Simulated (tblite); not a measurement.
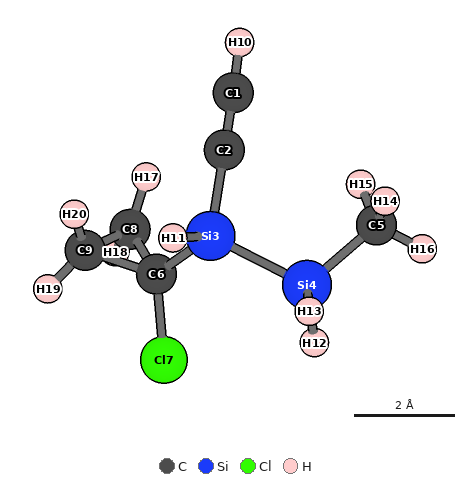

*The starting structure (ball-and-stick view, seen at a tilt; atoms are numbered from 1 in the order of the input).*

**Geometry relaxation, with input and output: C₆H₁₁ClSi₂ (part 1 of 2)**

The run: geometry relaxation of C₆H₁₁ClSi₂. Method and program: GFN2-xTB geometry optimisation, gas phase (tblite 0.8.0).

It belongs to a series of runs on one base structure; here: H on C replaced by Cl.

The input
```
{"job": {"kind": "relax", "xc": "GFN2-xTB", "basis": "xTB"}, "charge": 0, "multiplicity": 1}
C      0.026700     2.633500     0.898800
C      0.005100     1.437400     0.779500
Si    -0.023700    -0.371700     0.631800
Si     1.940500    -1.053500    -0.080200
C      3.154100     0.349300    -0.183400
C     -1.441500    -0.845700    -0.474100
Cl    -1.330300    -2.318300    -1.461300
C     -2.337500     0.257800    -0.938200
C     -2.802500    -0.652600     0.171500
H      0.019300     3.677900     1.015400
H     -0.320900    -0.949000     1.965800
H      1.847900    -1.825900    -1.327800
H      2.464700    -1.998600     0.946200
H      3.615800     0.506500     0.804600
H      2.581700     1.291700    -0.412500
H      3.921300     0.179300    -0.971600
H     -2.081600     1.294600    -0.644600
H     -2.927100     0.110500    -1.882000
H     -3.541200    -1.435400    -0.066200
H     -2.775900    -0.277100     1.225100
```

The first line tells a small driver script what to run in tblite; the rest is the geometry in Å.

Launch command:
```bash
OMP_NUM_THREADS=1 python <driver script> task.json out
```

What the program printed
```
step      E/eV     max force
  0    -716.34020    2.255
  1    -716.54512    1.153
  2    -716.57267    3.764
  3    -716.65369    0.867
  4    -716.68201    0.525
  5    -716.71881    0.338
  6    -716.74756    0.435
  7    -716.76512    0.306
  8    -716.77917    0.248
  9    -716.79051    0.259
 10    -716.80253    0.300
 11    -716.81432    0.310
 12    -716.82265    0.201
 13    -716.82678    0.125
 14    -716.82937    0.124
 15    -716.83183    0.175
 16    -716.83430    0.159
 17    -716.83660    0.130
 18    -716.83877    0.150
 19    -716.84093    0.123
 20    -716.84283    0.136
 21    -716.84414    0.081
 22    -716.84507    0.065
 23    -716.84589    0.070
 24    -716.84668    0.097
 25    -716.84741    0.083
 26    -716.84810    0.063
 27    -716.84888    0.061
 28    -716.84983    0.097
 29    -716.85087    0.103
 30    -716.85183    0.073
 31    -716.85266    0.062
 32    -716.85353    0.098
 33    -716.85456    0.130
 34    -716.85582    0.130
 35    -716.85721    0.093
 36    -716.85849    0.102
 37    -716.85948    0.078
 38    -716.86026    0.067
 39    -716.86107    0.076
 40    -716.86212    0.073
 41    -716.86345    0.093
 42    -716.86483    0.088
 43    -716.86589    0.063
 44    -716.86654    0.059
 45    -716.86705    0.054
 46    -716.86762    0.064
 47    -716.86839    0.074
 48    -716.86936    0.083
 49    -716.87042    0.072
 50    -716.87126    0.109
 51    -716.87219    0.077
 52    -716.87300    0.075
 53    -716.87395    0.070
 54    -716.87454    0.065
 55    -716.87510    0.054
 56    -716.87562    0.051
 57    -716.87644    0.078
 58    -716.87762    0.099
 59    -716.87895    0.093
 60    -716.87989    0.060
 61    -716.88040    0.050
 62    -716.88073    0.066
 63    -716.88122    0.080
 64    -716.88188    0.067
 65    -716.88352    0.078
 66    -716.88395    0.075
 67    -716.88465    0.057
 68    -716.88502    0.050
 69    -716.88561    0.061
 70    -716.88638    0.089
 71    -716.88748    0.107
 72    -716.88854    0.091
 73    -716.88933    0.048
 74    -716.88981    0.064
 75    -716.89012    0.083
 76    -716.89056    0.064
 77    -716.89103    0.041
 78    -716.89143    0.041
 79    -716.89168    0.047
 80    -716.89210    0.049
 81    -716.89252    0.042
 82    -716.89290    0.043
 83    -716.89316    0.033
 84    -716.89340    0.040
 85    -716.89368    0.052
 86    -716.89414    0.059
 87    -716.89479    0.060
 88    -716.89546    0.052
 89    -716.89591    0.044
 90    -716.89614    0.031
 91    -716.89631    0.027
 92    -716.89650    0.030
 93    -716.89678    0.030
 94    -716.89711    0.043
 95    -716.89753    0.048
 96    -716.89797    0.045
 97    -716.89833    0.039
 98    -716.89853    0.023
 99    -716.89865    0.029
100    -716.89878    0.028
101    -716.89897    0.029
102    -716.89924    0.036
103    -716.89960    0.049
104    -716.89997    0.048
105    -716.90026    0.048
106    -716.90042    0.122
107    -716.90065    0.048
108    -716.90089    0.068
109    -716.90133    0.053
110    -716.90153    0.040
111    -716.90178    0.036
112    -716.90203    0.057
113    -716.90235    0.064
114    -716.90277    0.055
115    -716.90317    0.052
116    -716.90356    0.063
117    -716.90404    0.070
118    -716.90474    0.063
119    -716.90559    0.064
120    -716.90640    0.052
121    -716.90699    0.059
122    -716.90732    0.066
123    -716.90751    0.059
124    -716.90790    0.048
125    -716.90826    0.050
126    -716.90868    0.043
127    -716.90922    0.034
128    -716.90961    0.032
129    -716.90988    0.058
130    -716.91001    0.049
131    -716.91029    0.025
132    -716.91054    0.024
133    -716.91071    0.017
134    -716.91078    0.020
135    -716.91090    0.021
136    -716.91101    0.022
137    -716.91117    0.023
138    -716.91131    0.022
139    -716.91142    0.026
140    -716.91151    0.021
141    -716.91157    0.015
142    -716.91162    0.013
143    -716.91166    0.012
144    -716.91170    0.015
145    -716.91174    0.012
146    -716.91176    0.012
147    -716.91178    0.010
148    -716.91180    0.009
```

Trajectory as extended XYZ (Å, eV, eV/Å), 11 of the 149 frames kept, from step=0 to step=148
```
20
Properties=species:S:1:pos:R:3:forces:R:3 step=0 energy=-716.34020
C     0.0267    2.6335    0.8988   -0.0520   0.1500   0.0560
C     0.0051    1.4374    0.7795   -0.2510   0.8260   0.1960
Si   -0.0237   -0.3717    0.6318   -0.5930  -0.5450   0.9940
Si    1.9405   -1.0535   -0.0802    1.2830  -1.8160  -0.3780
C     3.1541    0.3493   -0.1834    0.2790   1.3220  -0.3650
C    -1.4415   -0.8457   -0.4741   -1.1350   0.0560   0.0170
Cl   -1.3303   -2.3183   -1.4613    0.1810   0.2390  -0.0480
C    -2.3375    0.2578   -0.9382   -1.2260  -0.0850  -0.3360
C    -2.8025   -0.6526    0.1715    0.3540  -0.0440   0.4560
H     0.0193    3.6779    1.0154    0.0710   0.0810  -0.0340
H    -0.3209   -0.9490    1.9658   -0.1250   0.1870  -0.0390
H     1.8479   -1.8259   -1.3278    0.1440   0.0860  -0.0040
H     2.4647   -1.9986    0.9462   -0.0230   0.0980  -0.2560
H     3.6158    0.5065    0.8046    0.0520  -0.0370  -0.6390
H     2.5817    1.2917   -0.4125    0.8080  -0.7670   0.0410
H     3.9213    0.1793   -0.9716   -0.4720   0.3330   0.8010
H    -2.0816    1.2946   -0.6446   -0.1700  -0.8410  -0.5440
H    -2.9271    0.1105   -1.8820    0.9100   0.4470   0.8570
H    -3.5412   -1.4354   -0.0662    0.3030   0.7340   0.3400
H    -2.7759   -0.2771    1.2251   -0.3380  -0.4240  -1.1140
20
Properties=species:S:1:pos:R:3:forces:R:3 step=15 energy=-716.83183
C    -0.0037    2.6495    0.9269    0.0110  -0.0750  -0.0080
C    -0.0699    1.4486    0.8614    0.0660   0.0540  -0.0280
Si   -0.0067   -0.4049    0.6936   -0.0690   0.0490   0.1530
Si    2.0362   -1.1520   -0.0945    0.0260  -0.0770  -0.0070
C     3.1935    0.3505   -0.2046    0.0020   0.0650   0.0080
C    -1.5088   -0.8285   -0.4023   -0.0250   0.0040   0.0390
Cl   -1.2636   -2.2303   -1.4689   -0.0340  -0.0120   0.0450
C    -2.4209    0.2378   -0.9231    0.0560   0.0010  -0.0640
C    -2.8800   -0.6567    0.1804    0.0050  -0.0150   0.0170
H     0.0389    3.7008    0.9914   -0.0350  -0.0490   0.0100
H    -0.4038   -0.8773    2.0406    0.0490  -0.0030  -0.0340
H     1.9894   -1.8467   -1.3834   -0.0040   0.0310  -0.0500
H     2.6021   -2.1084    0.8698    0.0240  -0.0050  -0.0060
H     3.6636    0.5354    0.7567    0.0240   0.0130   0.0010
H     2.6317    1.2446   -0.4610    0.0340   0.0380  -0.0430
H     3.9840    0.2339   -0.9406   -0.0250  -0.0610   0.0340
H    -2.1536    1.2588   -0.6979   -0.0640   0.0370   0.0120
H    -2.8601    0.0980   -1.8986   -0.0150   0.0110  -0.0370
H    -3.6446   -1.3885   -0.0300    0.0140  -0.0250  -0.0560
H    -2.9290   -0.2540    1.1811   -0.0410   0.0190   0.0150
20
Properties=species:S:1:pos:R:3:forces:R:3 step=30 energy=-716.85183
C    -0.0006    2.6394    0.9345   -0.0070   0.0200   0.0110
C    -0.0274    1.4384    0.8798   -0.0460   0.0250   0.0070
Si   -0.0043   -0.4096    0.7336    0.0430  -0.0590   0.0050
Si    2.0369   -1.1440   -0.0952    0.0130  -0.0180  -0.0360
C     3.2104    0.3491   -0.2072   -0.0060   0.0030  -0.0030
C    -1.5229   -0.8108   -0.3537   -0.0020  -0.0120  -0.0100
Cl   -1.2706   -2.2409   -1.3836    0.0100  -0.0370  -0.0090
C    -2.4253    0.2377   -0.9301    0.0530   0.0040  -0.0140
C    -2.9186   -0.6483    0.1679   -0.0040   0.0020  -0.0080
H     0.0072    3.6890    0.9945    0.0110   0.0590   0.0040
H    -0.3648   -0.8914    2.0802   -0.0170  -0.0150   0.0360
H     1.9678   -1.7714   -1.4202   -0.0180  -0.0010   0.0090
H     2.6448   -2.1252    0.8207   -0.0330   0.0120  -0.0350
H     3.6565    0.5654    0.7595   -0.0170   0.0210  -0.0140
H     2.6781    1.2410   -0.5281    0.0400  -0.0020  -0.0070
H     4.0201    0.1746   -0.9102   -0.0040  -0.0050   0.0310
H    -2.1924    1.2670   -0.7017   -0.0050   0.0140   0.0340
H    -2.8155    0.0934   -1.9271   -0.0070  -0.0470   0.0230
H    -3.6435   -1.4110   -0.0733   -0.0280   0.0080  -0.0280
H    -3.0410   -0.2318    1.1567    0.0250   0.0260   0.0050
20
Properties=species:S:1:pos:R:3:forces:R:3 step=44 energy=-716.86654
C    -0.0303    2.6539    0.9731   -0.0010   0.0030   0.0120
C    -0.0857    1.4520    0.9442    0.0210  -0.0150   0.0030
Si   -0.0120   -0.3992    0.7930    0.0100   0.0270  -0.0200
Si    1.9979   -1.0950   -0.1435   -0.0160   0.0110  -0.0060
C     3.2308    0.3503   -0.2260   -0.0020   0.0040   0.0100
C    -1.5207   -0.8390   -0.2944    0.0120   0.0040  -0.0140
Cl   -1.2501   -2.3049   -1.2689    0.0020  -0.0210  -0.0130
C    -2.3735    0.2114   -0.9377   -0.0230   0.0060   0.0130
C    -2.9357   -0.6398    0.1566    0.0140   0.0030  -0.0090
H    -0.0023    3.7063    1.0115   -0.0190  -0.0230   0.0120
H    -0.3268   -0.9214    2.1361   -0.0190   0.0160   0.0160
H     1.8564   -1.6686   -1.4843    0.0040   0.0220  -0.0550
H     2.6001   -2.1415    0.6947    0.0180  -0.0220   0.0280
H     3.5688    0.6234    0.7695    0.0050   0.0060   0.0050
H     2.7924    1.2391   -0.6712   -0.0280  -0.0280  -0.0160
H     4.1081    0.0879   -0.8108   -0.0060  -0.0040   0.0250
H    -2.1407    1.2425   -0.7160    0.0260  -0.0020  -0.0080
H    -2.7214    0.0485   -1.9475   -0.0180  -0.0250   0.0290
H    -3.6655   -1.3891   -0.1150    0.0140   0.0060   0.0350
H    -3.0948   -0.2061    1.1337    0.0050   0.0320  -0.0440
20
Properties=species:S:1:pos:R:3:forces:R:3 step=59 energy=-716.87895
C    -0.0727    2.6561    1.0418   -0.0090  -0.0340  -0.0050
C    -0.0922    1.4540    0.9834   -0.0040   0.0230  -0.0050
Si   -0.0025   -0.3957    0.8208   -0.0370   0.0110   0.0450
Si    1.9660   -1.0803   -0.2001    0.0540  -0.0540   0.0020
C     3.2282    0.3394   -0.2252   -0.0200  -0.0320   0.0410
C    -1.4999   -0.8636   -0.2674   -0.0010  -0.0160   0.0200
Cl   -1.2509   -2.3892   -1.1551   -0.0100   0.0230   0.0190
C    -2.3226    0.1700   -0.9719    0.0170   0.0030  -0.0210
C    -2.9101   -0.6020    0.1644    0.0100  -0.0030   0.0120
H    -0.0760    3.7080    1.0984   -0.0040  -0.0230   0.0130
H    -0.3333   -0.8951    2.1754    0.0470   0.0090  -0.0800
H     1.7841   -1.4995   -1.5959    0.0020  -0.0400   0.0190
H     2.5529   -2.2070    0.5502   -0.0190   0.0510  -0.0600
H     3.4227    0.7123    0.7753    0.0060   0.0230   0.0250
H     2.8696    1.1717   -0.8218   -0.0100   0.0400  -0.0030
H     4.1751    0.0167   -0.6456    0.0250  -0.0090  -0.0090
H    -2.0596    1.2032   -0.8077    0.0200   0.0460  -0.0030
H    -2.6704   -0.0407   -1.9707   -0.0360  -0.0290  -0.0320
H    -3.6606   -1.3441   -0.0623   -0.0110  -0.0080   0.0200
H    -3.0530   -0.1034    1.1113   -0.0220   0.0190   0.0010
```

The GFN2-xTB geometry optimisation behind this (20 atoms in its input) took 1.4 s of wall time on one thread of Arm Neoverse V2, with a peak memory of 0.17 GiB. The host was shared, so the time is rough.
